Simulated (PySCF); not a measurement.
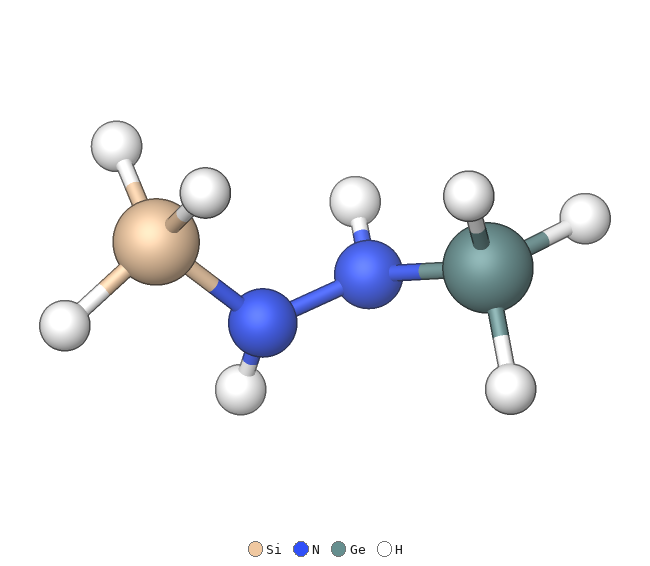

The computed structure is the end point of a GFN2-xTB optimisation. No frequency run is at hand to confirm it as a minimum. Properties computed with PBE0/def2-SVPD, gas phase (PySCF 2.14.0). Excitations: vertical, linear response.

Predict the main results.

The species is GeH8N2Si (`[SiH3]N[NH][GeH3]`).
- dipole moment: 0.71 D
- HOMO energy (Kohn–Sham orbital): −6.83 eV
- LUMO energy (Kohn–Sham orbital): 0.02 eV
- HOMO–LUMO gap: 6.85 eV
- mean static polarisability: 74.8 bohr³
- lowest vertical singlet excitation: 5.52 eV
- its oscillator strength: 0.003
- brightest of the 8 lowest singlets: 6.68 eV
- its oscillator strength: 0.04

The geometry is semi-empirical. Around Ge, Si such bond lengths and angles can be off by a tenth of an ångström or more and by several degrees, and values that hang on the shape move with them.

Cost: the TDDFT PBE0/def2-SVPD run behind this (12 atoms in its input) needed 15 s on one thread of Arm Neoverse V2, with a peak memory of 0.65 GiB. The host was shared with other jobs, which can slow a run.
